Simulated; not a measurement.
# Molecular dynamics of TaHCl₅F (part 1 of 3)

- system: TaHCl₅F
- method: RKS LDA/def2-SVP

It belongs to a series of runs on one base structure; here: dynamics from the highest image of the converged band. Figures and captions count atoms from 1; the log counts them from 0 in places.

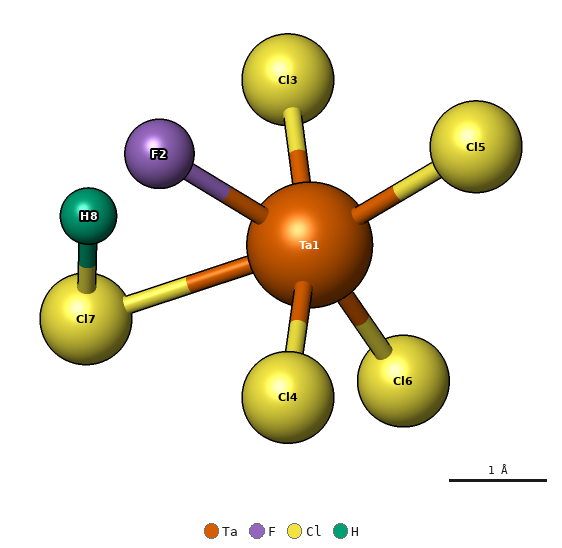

**Figure 1.** The structure as given in the input (ball-and-stick view, seen at a tilt; atoms are numbered from 1 in the order of the input). Sticks mark near contacts.

Input:
```yaml
crystal:
  periodic: [false, false, false]
  atoms:
    - { symbol: Ta, position_ang: [-0.095809, -0.224766, 0.154895] }
    - { symbol: F, position_ang: [1.907139, 0.26177, 0.405366] }
    - { symbol: Cl, position_ang: [-0.228518, 0.130731, 2.435991] }
    - { symbol: Cl, position_ang: [0.518294, -0.619914, -2.039079] }
    - { symbol: Cl, position_ang: [-0.889745, 1.847612, -0.32365] }
    - { symbol: Cl, position_ang: [-1.912821, -1.568901, 0.077076] }
    - { symbol: Cl, position_ang: [1.384733, -2.252995, 0.744204] }
    - { symbol: H, position_ang: [2.098228, -0.892038, 0.633196] }
basis:
  gaussian: { orbitals: def2-SVP }
hamiltonian:
  xc: lda
md:
  timestep: 0.5
  n_steps: 200
  ensemble: nve
  temperature: 100.0
  initial_velocities: maxwell_boltzmann
  seed: 6701
```

Run as:
```bash
dft run input.yaml --threads 4 --pin off --max-ram 5120MiB --backend cpu --events-out ev --progress --plain --runs-dir out
```

Log:
```
Engine: dft, aarch64-unknown-linux-gnu
Functional definition: SPW92
  exchange = slater_x
  correlation = pw_c
1485 factors; their error is unknown
mean field evaluation 1: about -66660.7991 eV, gradient 3.3e1 eV
mean field evaluation 2: about -66637.1661 eV, gradient 1.2e2 eV
mean field evaluation 4: about -66662.5906 eV, gradient 1.2e1 eV
mean field evaluation 8: about -66662.9384 eV, gradient 2.7e-1 eV
mean field evaluation 16: about -66662.8456 eV, gradient 6.9e-4 eV
mean field -66662.84562536 eV, -2449.8143910322 hartree, gradient 6.5e-5 eV, S^2 0.000000; 0 other end points of the search recorded, 0 dependent functions left out
the calculation of the forces begins
reference -66662.84568792 eV, -2449.8143933312 hartree; 54, 54 occupied and 87, 87 virtual orbitals, 1485 factors
md step     0: t =     0.00 fs  T =   100.0 K  F+E_penalty+E_count = -66662.84562536 eV  E_kin = 0.077556 eV  conserved = -66662.76806936 eV  (29 SCF iters)
these checks for a lower state are left out or cut short: starts, cluster_reference, orbital_swaps, neighbouring_geometries, increment
1485 factors; their error is unknown
mean field -66662.84540536 eV, -2449.8143829475 hartree, gradient 1.8e-5 eV, S^2 0.000000; 0 other end points of the search recorded, 0 dependent functions left out
the calculation of the forces begins
reference -66662.84546793 eV, -2449.8143852467 hartree; 54, 54 occupied and 87, 87 virtual orbitals, 1485 factors
md step     1: t =     0.50 fs  T =    99.7 K  F+E_penalty+E_count = -66662.84540536 eV  E_kin = 0.077336 eV  conserved = -66662.76806927 eV  (32 SCF iters)
[... from here on the SCF iterations and repeated set-up lines of each step are left out, up to the last step ...]
md step     2: t =     1.00 fs  T =    98.8 K  F+E_penalty+E_count = -66662.84467840 eV  E_kin = 0.076610 eV  conserved = -66662.76806814 eV  (32 SCF iters)
md step     3: t =     1.50 fs  T =    97.2 K  F+E_penalty+E_count = -66662.84346403 eV  E_kin = 0.075398 eV  conserved = -66662.76806617 eV  (32 SCF iters)
md step     4: t =     2.00 fs  T =    95.1 K  F+E_penalty+E_count = -66662.84179731 eV  E_kin = 0.073734 eV  conserved = -66662.76806285 eV  (32 SCF iters)
md step     5: t =     2.50 fs  T =    92.4 K  F+E_penalty+E_count = -66662.83972950 eV  E_kin = 0.071671 eV  conserved = -66662.76805887 eV  (32 SCF iters)
md step     6: t =     3.00 fs  T =    89.3 K  F+E_penalty+E_count = -66662.83732400 eV  E_kin = 0.069270 eV  conserved = -66662.76805424 eV  (32 SCF iters)
md step     7: t =     3.50 fs  T =    85.9 K  F+E_penalty+E_count = -66662.83465360 eV  E_kin = 0.066605 eV  conserved = -66662.76804845 eV  (33 SCF iters)
md step     8: t =     4.00 fs  T =    82.2 K  F+E_penalty+E_count = -66662.83179986 eV  E_kin = 0.063757 eV  conserved = -66662.76804326 eV  (33 SCF iters)
md step     9: t =     4.50 fs  T =    78.4 K  F+E_penalty+E_count = -66662.82884468 eV  E_kin = 0.060807 eV  conserved = -66662.76803813 eV  (33 SCF iters)
md step    10: t =     5.00 fs  T =    74.6 K  F+E_penalty+E_count = -66662.82586963 eV  E_kin = 0.057836 eV  conserved = -66662.76803348 eV  (33 SCF iters)
md step    11: t =     5.50 fs  T =    70.8 K  F+E_penalty+E_count = -66662.82295091 eV  E_kin = 0.054922 eV  conserved = -66662.76802923 eV  (33 SCF iters)
md step    12: t =     6.00 fs  T =    67.2 K  F+E_penalty+E_count = -66662.82015711 eV  E_kin = 0.052132 eV  conserved = -66662.76802553 eV  (33 SCF iters)
md step    13: t =     6.50 fs  T =    63.9 K  F+E_penalty+E_count = -66662.81754682 eV  E_kin = 0.049524 eV  conserved = -66662.76802259 eV  (33 SCF iters)
md step    14: t =     7.00 fs  T =    60.8 K  F+E_penalty+E_count = -66662.81516694 eV  E_kin = 0.047147 eV  conserved = -66662.76802024 eV  (33 SCF iters)
md step    15: t =     7.50 fs  T =    58.1 K  F+E_penalty+E_count = -66662.81305318 eV  E_kin = 0.045034 eV  conserved = -66662.76801877 eV  (33 SCF iters)
md step    16: t =     8.00 fs  T =    55.7 K  F+E_penalty+E_count = -66662.81122971 eV  E_kin = 0.043212 eV  conserved = -66662.76801800 eV  (33 SCF iters)
md step    17: t =     8.50 fs  T =    53.8 K  F+E_penalty+E_count = -66662.80971091 eV  E_kin = 0.041693 eV  conserved = -66662.76801793 eV  (30 SCF iters)
md step    18: t =     9.00 fs  T =    52.2 K  F+E_penalty+E_count = -66662.80850221 eV  E_kin = 0.040484 eV  conserved = -66662.76801800 eV  (33 SCF iters)
md step    19: t =     9.50 fs  T =    51.0 K  F+E_penalty+E_count = -66662.80760307 eV  E_kin = 0.039585 eV  conserved = -66662.76801839 eV  (33 SCF iters)
md step    20: t =    10.00 fs  T =    50.3 K  F+E_penalty+E_count = -66662.80700747 eV  E_kin = 0.038988 eV  conserved = -66662.76801900 eV  (33 SCF iters)
md step    21: t =    10.50 fs  T =    49.9 K  F+E_penalty+E_count = -66662.80670557 eV  E_kin = 0.038686 eV  conserved = -66662.76801978 eV  (33 SCF iters)
md step    22: t =    11.00 fs  T =    49.9 K  F+E_penalty+E_count = -66662.80668444 eV  E_kin = 0.038664 eV  conserved = -66662.76802068 eV  (33 SCF iters)
md step    23: t =    11.50 fs  T =    50.2 K  F+E_penalty+E_count = -66662.80692874 eV  E_kin = 0.038907 eV  conserved = -66662.76802178 eV  (33 SCF iters)
md step    24: t =    12.00 fs  T =    50.8 K  F+E_penalty+E_count = -66662.80742113 eV  E_kin = 0.039397 eV  conserved = -66662.76802374 eV  (33 SCF iters)
md step    25: t =    12.50 fs  T =    51.7 K  F+E_penalty+E_count = -66662.80813958 eV  E_kin = 0.040114 eV  conserved = -66662.76802520 eV  (33 SCF iters)
md step    26: t =    13.00 fs  T =    52.9 K  F+E_penalty+E_count = -66662.80906139 eV  E_kin = 0.041034 eV  conserved = -66662.76802720 eV  (33 SCF iters)
md step    27: t =    13.50 fs  T =    54.3 K  F+E_penalty+E_count = -66662.81015866 eV  E_kin = 0.042130 eV  conserved = -66662.76802914 eV  (33 SCF iters)
md step    28: t =    14.00 fs  T =    55.9 K  F+E_penalty+E_count = -66662.81140062 eV  E_kin = 0.043369 eV  conserved = -66662.76803134 eV  (33 SCF iters)
md step    29: t =    14.50 fs  T =    57.7 K  F+E_penalty+E_count = -66662.81275222 eV  E_kin = 0.044718 eV  conserved = -66662.76803378 eV  (33 SCF iters)
md step    30: t =    15.00 fs  T =    59.5 K  F+E_penalty+E_count = -66662.81417460 eV  E_kin = 0.046138 eV  conserved = -66662.76803643 eV  (33 SCF iters)
md step    31: t =    15.50 fs  T =    61.4 K  F+E_penalty+E_count = -66662.81562555 eV  E_kin = 0.047586 eV  conserved = -66662.76803925 eV  (33 SCF iters)
md step    32: t =    16.00 fs  T =    63.2 K  F+E_penalty+E_count = -66662.81706029 eV  E_kin = 0.049018 eV  conserved = -66662.76804216 eV  (33 SCF iters)
md step    33: t =    16.50 fs  T =    65.0 K  F+E_penalty+E_count = -66662.81843252 eV  E_kin = 0.050387 eV  conserved = -66662.76804509 eV  (33 SCF iters)
md step    34: t =    17.00 fs  T =    66.6 K  F+E_penalty+E_count = -66662.81969575 eV  E_kin = 0.051648 eV  conserved = -66662.76804793 eV  (33 SCF iters)
md step    35: t =    17.50 fs  T =    68.0 K  F+E_penalty+E_count = -66662.82080482 eV  E_kin = 0.052754 eV  conserved = -66662.76805063 eV  (33 SCF iters)
md step    36: t =    18.00 fs  T =    69.2 K  F+E_penalty+E_count = -66662.82171734 eV  E_kin = 0.053664 eV  conserved = -66662.76805300 eV  (31 SCF iters)
md step    37: t =    18.50 fs  T =    70.1 K  F+E_penalty+E_count = -66662.82239555 eV  E_kin = 0.054341 eV  conserved = -66662.76805498 eV  (33 SCF iters)
md step    38: t =    19.00 fs  T =    70.6 K  F+E_penalty+E_count = -66662.82280767 eV  E_kin = 0.054751 eV  conserved = -66662.76805657 eV  (33 SCF iters)
md step    39: t =    19.50 fs  T =    70.8 K  F+E_penalty+E_count = -66662.82292909 eV  E_kin = 0.054872 eV  conserved = -66662.76805754 eV  (33 SCF iters)
md step    40: t =    20.00 fs  T =    70.5 K  F+E_penalty+E_count = -66662.82274384 eV  E_kin = 0.054686 eV  conserved = -66662.76805792 eV  (33 SCF iters)
md step    41: t =    20.50 fs  T =    69.9 K  F+E_penalty+E_count = -66662.82224511 eV  E_kin = 0.054187 eV  conserved = -66662.76805768 eV  (33 SCF iters)
md step    42: t =    21.00 fs  T =    68.8 K  F+E_penalty+E_count = -66662.82143581 eV  E_kin = 0.053379 eV  conserved = -66662.76805682 eV  (33 SCF iters)
md step    43: t =    21.50 fs  T =    67.4 K  F+E_penalty+E_count = -66662.82032867 eV  E_kin = 0.052273 eV  conserved = -66662.76805536 eV  (33 SCF iters)
md step    44: t =    22.00 fs  T =    65.6 K  F+E_penalty+E_count = -66662.81894588 eV  E_kin = 0.050893 eV  conserved = -66662.76805326 eV  (33 SCF iters)
md step    45: t =    22.50 fs  T =    63.5 K  F+E_penalty+E_count = -66662.81731888 eV  E_kin = 0.049268 eV  conserved = -66662.76805075 eV  (33 SCF iters)
md step    46: t =    23.00 fs  T =    61.2 K  F+E_penalty+E_count = -66662.81548691 eV  E_kin = 0.047439 eV  conserved = -66662.76804779 eV  (33 SCF iters)
md step    47: t =    23.50 fs  T =    58.6 K  F+E_penalty+E_count = -66662.81349629 eV  E_kin = 0.045452 eV  conserved = -66662.76804450 eV  (33 SCF iters)
md step    48: t =    24.00 fs  T =    55.9 K  F+E_penalty+E_count = -66662.81139895 eV  E_kin = 0.043358 eV  conserved = -66662.76804095 eV  (33 SCF iters)
md step    49: t =    24.50 fs  T =    53.1 K  F+E_penalty+E_count = -66662.80925089 eV  E_kin = 0.041214 eV  conserved = -66662.76803726 eV  (32 SCF iters)
md step    50: t =    25.00 fs  T =    50.4 K  F+E_penalty+E_count = -66662.80711063 eV  E_kin = 0.039077 eV  conserved = -66662.76803355 eV  (32 SCF iters)
md step    51: t =    25.50 fs  T =    47.7 K  F+E_penalty+E_count = -66662.80503741 eV  E_kin = 0.037008 eV  conserved = -66662.76802988 eV  (33 SCF iters)
md step    52: t =    26.00 fs  T =    45.2 K  F+E_penalty+E_count = -66662.80308966 eV  E_kin = 0.035063 eV  conserved = -66662.76802638 eV  (33 SCF iters)
md step    53: t =    26.50 fs  T =    42.9 K  F+E_penalty+E_count = -66662.80132315 eV  E_kin = 0.033300 eV  conserved = -66662.76802315 eV  (33 SCF iters)
md step    54: t =    27.00 fs  T =    41.0 K  F+E_penalty+E_count = -66662.79978940 eV  E_kin = 0.031769 eV  conserved = -66662.76802029 eV  (33 SCF iters)
md step    55: t =    27.50 fs  T =    39.3 K  F+E_penalty+E_count = -66662.79853415 eV  E_kin = 0.030516 eV  conserved = -66662.76801792 eV  (31 SCF iters)
md step    56: t =    28.00 fs  T =    38.1 K  F+E_penalty+E_count = -66662.79759579 eV  E_kin = 0.029580 eV  conserved = -66662.76801608 eV  (33 SCF iters)
md step    57: t =    28.50 fs  T =    37.4 K  F+E_penalty+E_count = -66662.79700420 eV  E_kin = 0.028989 eV  conserved = -66662.76801486 eV  (33 SCF iters)
md step    58: t =    29.00 fs  T =    37.1 K  F+E_penalty+E_count = -66662.79677956 eV  E_kin = 0.028765 eV  conserved = -66662.76801431 eV  (33 SCF iters)
md step    59: t =    29.50 fs  T =    37.3 K  F+E_penalty+E_count = -66662.79693160 eV  E_kin = 0.028917 eV  conserved = -66662.76801447 eV  (33 SCF iters)
md step    60: t =    30.00 fs  T =    38.0 K  F+E_penalty+E_count = -66662.79745908 eV  E_kin = 0.029444 eV  conserved = -66662.76801534 eV  (33 SCF iters)
md step    61: t =    30.50 fs  T =    39.1 K  F+E_penalty+E_count = -66662.79834889 eV  E_kin = 0.030333 eV  conserved = -66662.76801621 eV  (33 SCF iters)
md step    62: t =    31.00 fs  T =    40.7 K  F+E_penalty+E_count = -66662.79957934 eV  E_kin = 0.031561 eV  conserved = -66662.76801842 eV  (33 SCF iters)
md step    63: t =    31.50 fs  T =    42.7 K  F+E_penalty+E_count = -66662.80111679 eV  E_kin = 0.033096 eV  conserved = -66662.76802119 eV  (32 SCF iters)
md step    64: t =    32.00 fs  T =    45.0 K  F+E_penalty+E_count = -66662.80291941 eV  E_kin = 0.034895 eV  conserved = -66662.76802415 eV  (33 SCF iters)
md step    65: t =    32.50 fs  T =    47.6 K  F+E_penalty+E_count = -66662.80493948 eV  E_kin = 0.036912 eV  conserved = -66662.76802766 eV  (33 SCF iters)
md step    66: t =    33.00 fs  T =    50.4 K  F+E_penalty+E_count = -66662.80712419 eV  E_kin = 0.039093 eV  conserved = -66662.76803142 eV  (33 SCF iters)
md step    67: t =    33.50 fs  T =    53.4 K  F+E_penalty+E_count = -66662.80941840 eV  E_kin = 0.041384 eV  conserved = -66662.76803468 eV  (33 SCF iters)
md step    68: t =    34.00 fs  T =    56.4 K  F+E_penalty+E_count = -66662.81176901 eV  E_kin = 0.043731 eV  conserved = -66662.76803801 eV  (33 SCF iters)
md step    69: t =    34.50 fs  T =    59.4 K  F+E_penalty+E_count = -66662.81412500 eV  E_kin = 0.046084 eV  conserved = -66662.76804099 eV  (33 SCF iters)
md step    70: t =    35.00 fs  T =    62.4 K  F+E_penalty+E_count = -66662.81644056 eV  E_kin = 0.048397 eV  conserved = -66662.76804352 eV  (33 SCF iters)
md step    71: t =    35.50 fs  T =    65.3 K  F+E_penalty+E_count = -66662.81867587 eV  E_kin = 0.050630 eV  conserved = -66662.76804566 eV  (33 SCF iters)
md step    72: t =    36.00 fs  T =    68.0 K  F+E_penalty+E_count = -66662.82079694 eV  E_kin = 0.052749 eV  conserved = -66662.76804745 eV  (33 SCF iters)
md step    73: t =    36.50 fs  T =    70.6 K  F+E_penalty+E_count = -66662.82277469 eV  E_kin = 0.054726 eV  conserved = -66662.76804902 eV  (33 SCF iters)
md step    74: t =    37.00 fs  T =    72.9 K  F+E_penalty+E_count = -66662.82458294 eV  E_kin = 0.056532 eV  conserved = -66662.76805052 eV  (30 SCF iters)
md step    75: t =    37.50 fs  T =    75.0 K  F+E_penalty+E_count = -66662.82619635 eV  E_kin = 0.058144 eV  conserved = -66662.76805212 eV  (32 SCF iters)
md step    76: t =    38.00 fs  T =    76.8 K  F+E_penalty+E_count = -66662.82758794 eV  E_kin = 0.059535 eV  conserved = -66662.76805343 eV  (32 SCF iters)
md step    77: t =    38.50 fs  T =    78.2 K  F+E_penalty+E_count = -66662.82872994 eV  E_kin = 0.060675 eV  conserved = -66662.76805535 eV  (32 SCF iters)
md step    78: t =    39.00 fs  T =    79.3 K  F+E_penalty+E_count = -66662.82959175 eV  E_kin = 0.061534 eV  conserved = -66662.76805744 eV  (32 SCF iters)
md step    79: t =    39.50 fs  T =    80.1 K  F+E_penalty+E_count = -66662.83014340 eV  E_kin = 0.062084 eV  conserved = -66662.76805917 eV  (32 SCF iters)
md step    80: t =    40.00 fs  T =    80.3 K  F+E_penalty+E_count = -66662.83035967 eV  E_kin = 0.062299 eV  conserved = -66662.76806035 eV  (32 SCF iters)
md step    81: t =    40.50 fs  T =    80.2 K  F+E_penalty+E_count = -66662.83022418 eV  E_kin = 0.062163 eV  conserved = -66662.76806070 eV  (31 SCF iters)
md step    82: t =    41.00 fs  T =    79.5 K  F+E_penalty+E_count = -66662.82973416 eV  E_kin = 0.061674 eV  conserved = -66662.76806002 eV  (31 SCF iters)
md step    83: t =    41.50 fs  T =    78.5 K  F+E_penalty+E_count = -66662.82890408 eV  E_kin = 0.060846 eV  conserved = -66662.76805820 eV  (32 SCF iters)
md step    84: t =    42.00 fs  T =    77.0 K  F+E_penalty+E_count = -66662.82776752 eV  E_kin = 0.059712 eV  conserved = -66662.76805512 eV  (32 SCF iters)
md step    85: t =    42.50 fs  T =    75.2 K  F+E_penalty+E_count = -66662.82637718 eV  E_kin = 0.058326 eV  conserved = -66662.76805098 eV  (32 SCF iters)
md step    86: t =    43.00 fs  T =    73.2 K  F+E_penalty+E_count = -66662.82480201 eV  E_kin = 0.056756 eV  conserved = -66662.76804609 eV  (32 SCF iters)
md step    87: t =    43.50 fs  T =    71.0 K  F+E_penalty+E_count = -66662.82312251 eV  E_kin = 0.055082 eV  conserved = -66662.76804083 eV  (32 SCF iters)
md step    88: t =    44.00 fs  T =    68.8 K  F+E_penalty+E_count = -66662.82142452 eV  E_kin = 0.053389 eV  conserved = -66662.76803564 eV  (32 SCF iters)
md step    89: t =    44.50 fs  T =    66.7 K  F+E_penalty+E_count = -66662.81979207 eV  E_kin = 0.051761 eV  conserved = -66662.76803089 eV  (32 SCF iters)
md step    90: t =    45.00 fs  T =    64.8 K  F+E_penalty+E_count = -66662.81830069 eV  E_kin = 0.050274 eV  conserved = -66662.76802710 eV  (33 SCF iters)
md step    91: t =    45.50 fs  T =    63.2 K  F+E_penalty+E_count = -66662.81701075 eV  E_kin = 0.048986 eV  conserved = -66662.76802456 eV  (33 SCF iters)
md step    92: t =    46.00 fs  T =    61.8 K  F+E_penalty+E_count = -66662.81596278 eV  E_kin = 0.047939 eV  conserved = -66662.76802343 eV  (33 SCF iters)
md step    93: t =    46.50 fs  T =    60.8 K  F+E_penalty+E_count = -66662.81517441 eV  E_kin = 0.047151 eV  conserved = -66662.76802377 eV  (30 SCF iters)
md step    94: t =    47.00 fs  T =    60.1 K  F+E_penalty+E_count = -66662.81463961 eV  E_kin = 0.046614 eV  conserved = -66662.76802557 eV  (33 SCF iters)
md step    95: t =    47.50 fs  T =    59.7 K  F+E_penalty+E_count = -66662.81432976 eV  E_kin = 0.046301 eV  conserved = -66662.76802849 eV  (33 SCF iters)
md step    96: t =    48.00 fs  T =    59.5 K  F+E_penalty+E_count = -66662.81419768 eV  E_kin = 0.046165 eV  conserved = -66662.76803224 eV  (33 SCF iters)
md step    97: t =    48.50 fs  T =    59.5 K  F+E_penalty+E_count = -66662.81418304 eV  E_kin = 0.046147 eV  conserved = -66662.76803640 eV  (33 SCF iters)
md step    98: t =    49.00 fs  T =    59.5 K  F+E_penalty+E_count = -66662.81421956 eV  E_kin = 0.046179 eV  conserved = -66662.76804040 eV  (33 SCF iters)
md step    99: t =    49.50 fs  T =    59.6 K  F+E_penalty+E_count = -66662.81424337 eV  E_kin = 0.046200 eV  conserved = -66662.76804374 eV  (33 SCF iters)
md step   100: t =    50.00 fs  T =    59.5 K  F+E_penalty+E_count = -66662.81420144 eV  E_kin = 0.046156 eV  conserved = -66662.76804592 eV  (33 SCF iters)
md step   101: t =    50.50 fs  T =    59.3 K  F+E_penalty+E_count = -66662.81405925 eV  E_kin = 0.046013 eV  conserved = -66662.76804656 eV  (33 SCF iters)
md step   102: t =    51.00 fs  T =    59.0 K  F+E_penalty+E_count = -66662.81380689 eV  E_kin = 0.045761 eV  conserved = -66662.76804546 eV  (33 SCF iters)
md step   103: t =    51.50 fs  T =    58.6 K  F+E_penalty+E_count = -66662.81346206 eV  E_kin = 0.045420 eV  conserved = -66662.76804255 eV  (33 SCF iters)
md step   104: t =    52.00 fs  T =    58.1 K  F+E_penalty+E_count = -66662.81307005 eV  E_kin = 0.045032 eV  conserved = -66662.76803825 eV  (33 SCF iters)
md step   105: t =    52.50 fs  T =    57.6 K  F+E_penalty+E_count = -66662.81269880 eV  E_kin = 0.044666 eV  conserved = -66662.76803301 eV  (33 SCF iters)
md step   106: t =    53.00 fs  T =    57.3 K  F+E_penalty+E_count = -66662.81243101 eV  E_kin = 0.044403 eV  conserved = -66662.76802753 eV  (33 SCF iters)
```

Time and hardware: the LDA/def2-SVP dynamics run behind this (8 atoms in its input) needed 5.4 min of wall time on 4 threads of Arm Neoverse V1, with a peak memory of 0.23 GiB. The host was shared, and the program was a development build.
